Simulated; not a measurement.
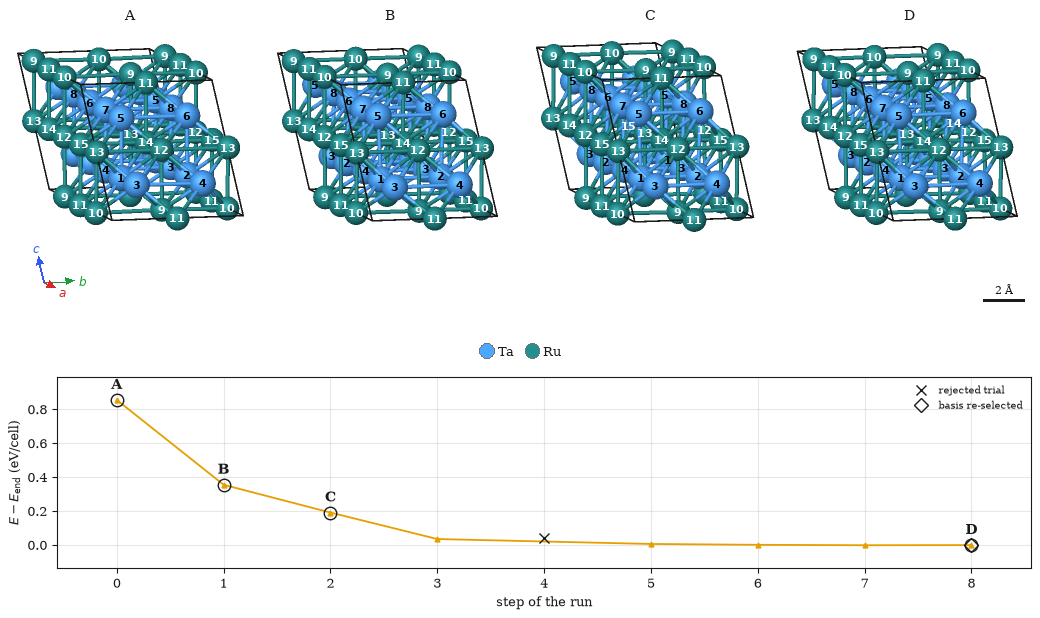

Frames of a relaxation of solid Ta8Ru7 (a generated structure, set up in P1) (coarse preliminary run), marked on the history of the run. A ball-and-stick model of the larger cell on standard axes (2 times the calculation's cell), seen slightly off an axis.

Case: 1 of 8 Ru atoms taken out at random.

Theory: DFT PBEsol, scalar-relativistic, plane waves, PAW. Set-up: plane-wave cutoff 420 eV; k-point mesh 3 × 2 × 2; occupations gaussian; smearing width 0.1 eV; mesh shifted by (0, 0.5, 0.5); no spin polarisation; cell and atoms relaxed; force threshold 0.04 eV/Å; at most 50 steps.

Describe the path.

Ta6 moves most relative to the cell: 0.099 Å along [1 2 3]. Largest moves by element: Ta 0.099 Å, Ru 0.075 Å. Cell: a 12.094 → 12.311 Å (+1.8 %), b 6.774 → 6.391 Å (−5.7 %), c 8.552 → 8.698 Å (+1.7 %). Volume −2.3 %. Some distances before and after: Ta1–Ta2 3.406 → 3.087 Å, Ta5–Ta6 3.384 → 3.085 Å, Ta3–Ta4 3.372 → 3.085 Å, Ru14–Ru15 3.408 → 3.123 Å. Within 0.06 Å the space group is Cm at the start and C2/m at the end; at a tighter tolerance small leftover displacements or strains of the cell lower it. After 6 accepted moves (8 points after the start) the energy has fallen by 0.856 eV per cell of the calculation. The largest force component goes from 0.91 to 0.017 eV/Å. The pressure goes from −3.50 to −0.05 GPa. The line search rejected the trial step at point 4 of the run. At 1 point the geometry stayed and the basis and grid were re-selected for the new cell (energy shift of 0.8 meV per cell of the calculation at most each time). From step 0 to 1: Ta3 moves most (0.14 Å), volume −4.5 %, energy −0.500 eV per cell of the calculation. From step 1 to 2: Ru9 moves most (0.08 Å), volume +2.8 %, energy −0.164 eV per cell of the calculation. From step 2 to 8: Ru15 moves most (0.03 Å), volume −0.5 %, energy −0.192 eV per cell of the calculation.

Limits of the set-up: the k-point mesh is coarse for a cell with partly filled bands.

Timing: the PBEsol cell relaxation behind this (15 atoms in its input) needed 66 s (wall time) on 4 threads of Intel Xeon Platinum 8488C (Sapphire Rapids), with a peak memory of 1 GiB. Launch command: `dft run input.yaml --threads 4 --pin off --max-ram 9216MiB --backend cpu --events-out ev --progress --plain --runs-dir out`. The host was shared, and the program was a development build.
